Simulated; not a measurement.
**C5Si4: geometry relaxation (part 2 of 2)**

Continued. System: C5Si4. Method: RKS PBE0-D4/def2-SVP. The geometry: GFN2-xTB start.

Geometry of the input (Å):
```
Si -1.7461  0.3463  -1.0456
Si 0.2425  1.5732  -1.3160
Si -2.4009  -1.1458  0.7456
Si 2.1568  1.7156  0.1726
C  0.5031  -0.4838  1.4994
C  0.8103  -0.1363  -0.7917
C  -0.5618  -1.0986  0.8132
C  -0.3757  -0.8645  -0.6319
C  1.3718  0.0939  0.5542
```

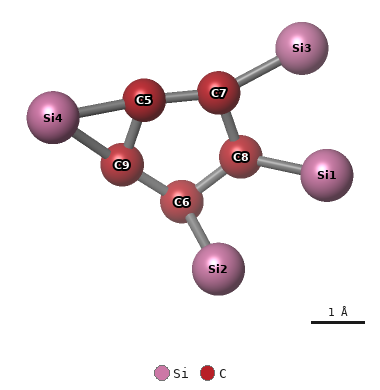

Figure 1. The geometry at step 16 of the log (ball-and-stick view, seen on its broad side; atoms are numbered from 1 in the order of the input).

### Trajectory as extended XYZ (Å, eV, eV/Å), 12 of the 29 frames kept, from step=1 to step=29
```
9
Properties=species:S:1:pos:R:3:forces:R:3 step=1 energy=-36651.75982
Si   -1.7461    0.3463   -1.0456   -0.2876   0.1092  -0.5674
Si    0.2425    1.5732   -1.3160    0.0269   0.2113  -0.5533
Si   -2.4009   -1.1458    0.7456    0.0801  -0.5828   0.6258
Si    2.1568    1.7156    0.1726    0.5535  -0.1480   0.6171
C     0.5031   -0.4838    1.4994   -0.0513   0.0877  -0.5478
C     0.8103   -0.1363   -0.7917    0.8413   0.6543  -0.1153
C    -0.5618   -1.0986    0.8132   -0.7184  -0.3146   0.3052
C    -0.3757   -0.8645   -0.6319   -1.0753  -0.4695   0.1977
C     1.3718    0.0939    0.5542    0.6308   0.4524   0.0380
9
Properties=species:S:1:pos:R:3:forces:R:3 step=4 energy=-36652.14978
Si   -1.8403    0.3668   -1.2831    0.1733  -0.0185  -0.0633
Si    0.3370    1.5777   -1.4940    0.2754  -0.1047   0.4849
Si   -2.3400   -1.3057    0.9257   -0.2182  -0.0340  -0.5758
Si    2.2633    1.7520    0.4600   -0.5904  -0.0732  -0.0007
C     0.5884   -0.5070    1.4240    0.0658   0.3698  -0.0056
C     0.7195   -0.1142   -0.8191   -0.6626  -0.3476   0.6095
C    -0.6011   -1.0630    0.8915    1.6050   0.6121   0.9903
C    -0.5421   -0.7981   -0.5701    0.0603   0.4947  -0.5964
C     1.4154    0.0914    0.4653   -0.7086  -0.8987  -0.8430
9
Properties=species:S:1:pos:R:3:forces:R:3 step=6 energy=-36652.56080
Si   -1.8560    0.4104   -1.3526   -0.0686   0.3848  -0.1767
Si    0.3961    1.5522   -1.4381   -0.2736  -0.0331  -0.0601
Si   -2.2101   -1.3546    0.7916   -1.3301  -0.3584  -0.6875
Si    2.1293    1.6997    0.4861    0.0785   0.6452   0.1622
C     0.6741   -0.4194    1.4717   -0.6946  -0.5289  -1.0221
C     0.6367   -0.1736   -0.8448   -0.1346  -0.3836   1.0749
C    -0.5652   -0.9673    1.0038    3.1031   1.4737   1.2527
C    -0.6529   -0.7582   -0.5050    0.5313  -0.0530  -0.1287
C     1.4480    0.0108    0.3873   -1.2114  -1.1466  -0.4146
9
Properties=species:S:1:pos:R:3:forces:R:3 step=9 energy=-36652.94178
Si   -1.8988    0.4930   -1.3102   -0.0240  -0.2294   0.1026
Si    0.3584    1.4330   -1.4912   -0.1401  -0.0837   0.0970
Si   -2.1283   -1.3726    0.6891   -0.0770   0.1328   0.1203
Si    1.9280    1.6279    0.7159   -0.1610  -0.5368   0.2055
C     0.7448   -0.3183    1.3979    0.5808   0.5368   0.1697
C     0.6503   -0.2697   -0.8829    0.0091  -0.2751  -0.1489
C    -0.5214   -0.7482    1.0951   -0.6232  -0.2990  -0.2431
C    -0.6519   -0.7310   -0.4753    0.2432   0.4147  -0.2084
C     1.5189   -0.1141    0.2615    0.1922   0.3396  -0.0949
9
Properties=species:S:1:pos:R:3:forces:R:3 step=11 energy=-36653.52340
Si   -2.0048    0.3828   -1.3053   -0.1230  -0.4364   0.1720
Si    0.2443    1.3477   -1.5049   -0.1125  -0.1597  -0.2831
Si   -2.1024   -1.3045    0.7258   -0.2926   0.0611   0.1371
Si    1.8877    1.4460    1.0582    0.0877  -0.8647   0.5037
C     0.7834   -0.1608    1.2983    0.6470   0.4603   0.8389
C     0.7129   -0.3266   -0.9736    0.1538  -0.4330  -0.6902
C    -0.5149   -0.5856    1.0775   -0.0954  -0.0855  -1.0861
C    -0.5981   -0.6639   -0.5153    0.2938   0.6394   0.4809
C     1.5920   -0.1351    0.1393   -0.5588   0.8184  -0.0733
9
Properties=species:S:1:pos:R:3:forces:R:3 step=14 energy=-36654.48591
Si   -2.1339    0.1576   -1.1770    0.0225  -0.1623  -0.0094
Si    0.1289    1.2589   -1.6962    0.2594  -0.2173  -0.3287
Si   -2.1841   -1.2964    0.8135    0.2710  -0.0226   0.2339
Si    2.1248    1.1587    1.4972    0.2184  -0.4292  -0.1208
C     0.7400    0.0149    1.2424    0.1490  -0.1038   0.2017
C     0.8120   -0.3142   -1.0815    0.0740   0.2446  -0.3190
C    -0.5469   -0.4578    0.8912   -0.5876  -0.1870  -0.3425
C    -0.5025   -0.5906   -0.5605   -0.4850   0.1350   0.2021
C     1.5617    0.0689    0.0707    0.0783   0.7425   0.4827
9
Properties=species:S:1:pos:R:3:forces:R:3 step=16 energy=-36654.76462
Si   -2.2040    0.0210   -1.1659    0.0833  -0.0431  -0.0698
Si    0.1168    1.2080   -2.0379    0.1127  -0.4529   0.1250
Si   -2.1647   -1.3305    0.9526   -0.0213  -0.1260  -0.0453
Si    2.2543    0.9058    1.7039   -0.0771  -0.2467  -0.2302
C     0.7083    0.0551    1.2546   -0.2191   0.1282   0.0965
C     0.8293   -0.1595   -1.0748   -0.1951   0.6678  -0.0557
C    -0.5873   -0.4193    0.8415    0.3752   0.1820  -0.0363
C    -0.5025   -0.4970   -0.5970    0.0735   0.1141   0.2016
C     1.5498    0.2164    0.1230   -0.1321  -0.2234   0.0143
9
Properties=species:S:1:pos:R:3:forces:R:3 step=19 energy=-36654.93577
Si   -2.2670   -0.2278   -1.3519    0.3331   0.0273   0.1150
Si    0.0268    1.0321   -2.3312    0.0442  -0.1550   0.1888
Si   -2.0307   -1.4032    0.9145    0.2483   0.1549  -0.0868
Si    2.4436    0.5385    1.7929   -0.2144  -0.0685  -0.1651
C     0.7057    0.1269    1.3508    0.1500  -0.0281  -0.2486
C     0.7693    0.0900   -0.9915   -0.1451   0.1170  -0.1263
C    -0.6226   -0.2146    0.9205   -0.1192  -0.0037   0.0863
C    -0.5723   -0.1881   -0.5118   -0.1321  -0.0307  -0.0011
C     1.5471    0.2461    0.2077   -0.1647  -0.0131   0.2378
9
Properties=species:S:1:pos:R:3:forces:R:3 step=21 energy=-36654.95452
Si   -2.2478   -0.2351   -1.3730    0.0696  -0.0012  -0.0340
Si    0.0108    1.0042   -2.3337    0.0209  -0.0174   0.0331
Si   -1.9619   -1.4207    0.8721    0.0461   0.0425   0.0530
Si    2.4526    0.4960    1.7819   -0.0630  -0.0075  -0.0328
C     0.7012    0.1474    1.3579   -0.0349   0.0220  -0.0207
C     0.7472    0.0864   -0.9793   -0.0339   0.0575  -0.0425
C    -0.6389   -0.1585    0.9478   -0.0197  -0.0869   0.0491
C    -0.5957   -0.1556   -0.4869    0.0279   0.0496   0.0341
C     1.5324    0.2359    0.2132   -0.0131  -0.0585  -0.0392
9
Properties=species:S:1:pos:R:3:forces:R:3 step=24 energy=-36654.96163
Si   -2.2031   -0.2945   -1.4367    0.0298   0.0239  -0.0415
Si   -0.0094    1.0225   -2.3357   -0.0420   0.0026  -0.0162
Si   -1.9598   -1.3968    0.8959    0.0128   0.0048   0.0101
Si    2.4649    0.4655    1.7696    0.0109  -0.0117   0.0064
C     0.7072    0.1374    1.3636   -0.0170   0.0043   0.0184
C     0.7247    0.1086   -0.9720   -0.0114  -0.0254   0.0401
C    -0.6419   -0.1423    0.9711    0.0002  -0.0021  -0.0041
C    -0.6105   -0.1232   -0.4663    0.0166  -0.0138   0.0213
C     1.5280    0.2228    0.2104    0.0002   0.0174  -0.0344
9
Properties=species:S:1:pos:R:3:forces:R:3 step=26 energy=-36654.96115 accepted=F
Si   -2.1351   -0.3445   -1.4992   -0.1725  -0.0398  -0.1138
Si   -0.0456    1.0372   -2.3491    0.0488  -0.0700   0.1157
Si   -1.9652   -1.3774    0.9241    0.1152   0.1231  -0.0302
Si    2.4829    0.4148    1.7602    0.0024   0.0014  -0.0053
C     0.7112    0.1419    1.3701   -0.0399  -0.0423   0.0291
C     0.6972    0.1300   -0.9611    0.1524   0.0901  -0.1533
C    -0.6456   -0.1265    0.9903   -0.0633  -0.0642   0.1953
C    -0.6201   -0.1046   -0.4441   -0.0875  -0.0315  -0.0113
C     1.5203    0.2292    0.2089    0.0443   0.0331  -0.0262
9
Properties=species:S:1:pos:R:3:forces:R:3 step=29 energy=-36654.96525
Si   -2.1481   -0.3471   -1.5080    0.0072  -0.0017   0.0024
Si   -0.0449    1.0353   -2.3368   -0.0100   0.0059  -0.0055
Si   -1.9545   -1.3723    0.9162    0.0030   0.0037   0.0002
Si    2.4841    0.4147    1.7598   -0.0035   0.0027  -0.0048
C     0.7117    0.1430    1.3711   -0.0088   0.0014  -0.0027
C     0.7006    0.1253   -0.9615    0.0105   0.0008   0.0023
C    -0.6454   -0.1215    0.9955   -0.0111  -0.0036   0.0033
C    -0.6246   -0.1071   -0.4448    0.0035   0.0038   0.0054
C     1.5211    0.2298    0.2084    0.0092  -0.0129  -0.0005
```

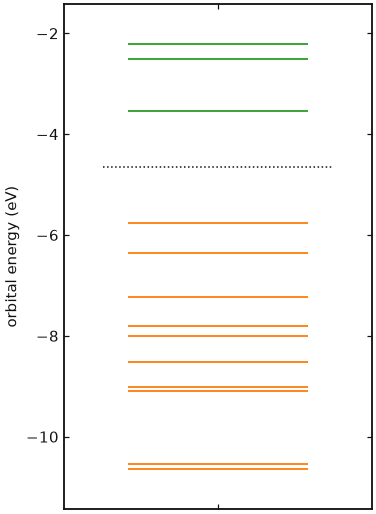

Figure 2. Orbital energies near the frontier; the dotted line parts filled from empty levels, and levels within 0.02 eV of each other stand side by side. Highest filled −5.77 eV, lowest empty −3.53 eV, 2.24 eV apart.

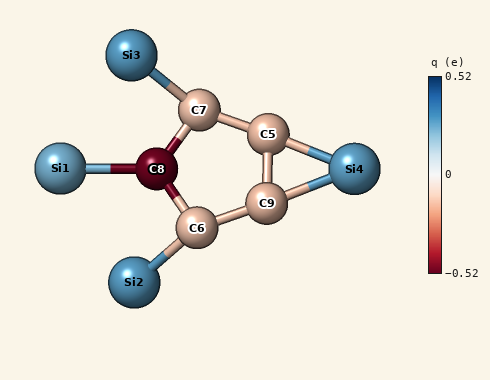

Figure 3. Mulliken charges, as the colour of each atom (ball-and-stick view, seen on its broad side; atoms are numbered from 1 in the order of the input; Mulliken charges depend strongly on the basis). By element: Si +0.24 to +0.28 and C −0.50 to −0.14 e.

### Results in brief

| quantity | value |
| --- | --- |
| outcome | converged |
| total energy | −36654.9653 eV |
| mean-field energy | −36654.4225 eV |
| dispersion energy | −0.5428 eV |
| HOMO | −5.77 eV |
| LUMO | −3.53 eV |
| largest force (length of the vector) at the end | 0.016 eV/Å |
| dipole moment | 1.07 D |
| wall time | 83 s (CPU time 5.1 min) |
| peak memory | 0.43 GiB |

Hardware used: 4 threads of Intel Xeon Platinum 8488C. The host was shared, and the program was a development build.
